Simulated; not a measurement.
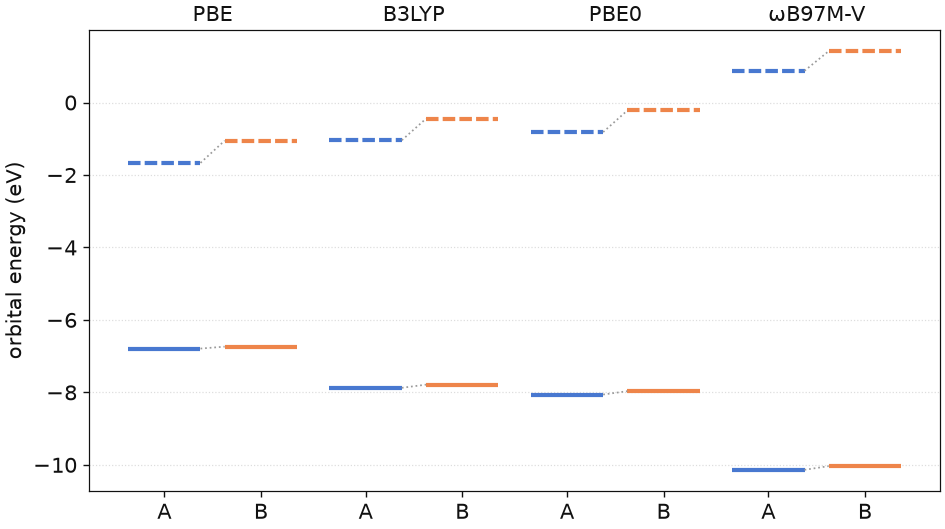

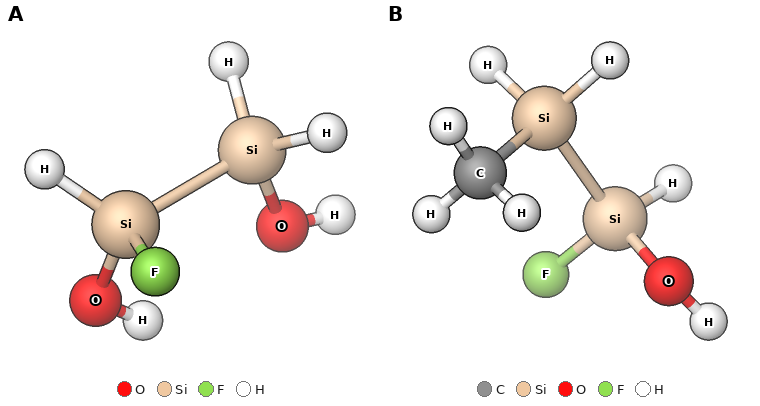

One change: A, Si₂H₅O₂F (SMILES O[SiH2][Si@@H](O)F), becomes B, CH₇FOSi₂ (SMILES C[SiH2][Si@@H](O)F). OH on Si is replaced by CH₃. HOMO (solid) and LUMO (dashed) computed in def2-TZVPP at PBE0-D4/def2-TZVP geometries, both minima by their frequencies, gas phase. Empty levels above zero depend strongly on the basis.

Question: What does the change do to HOMO and LUMO?

Answer: PBE: the HOMO rises by 0.05 eV, the LUMO rises by 0.61 eV, and the separation goes from 5.12 to 5.69 eV. B3LYP: the HOMO rises by 0.09 eV, the LUMO rises by 0.59 eV, and the separation goes from 6.83 to 7.34 eV. PBE0: the HOMO rises by 0.09 eV, the LUMO rises by 0.60 eV, and the separation goes from 7.24 to 7.75 eV. ωB97M-V: the HOMO rises by 0.10 eV, the LUMO rises by 0.54 eV, and the separation goes from 11.01 to 11.45 eV.

Question: Do the functionals agree on the effect?

Answer: They agree on the direction for both levels; the HOMO shift lies between 0.05 and 0.10 eV and the LUMO shift between 0.54 and 0.61 eV, while the separations themselves differ by up to 5.9 eV between functionals.

Note: one conformer of each flexible molecule.
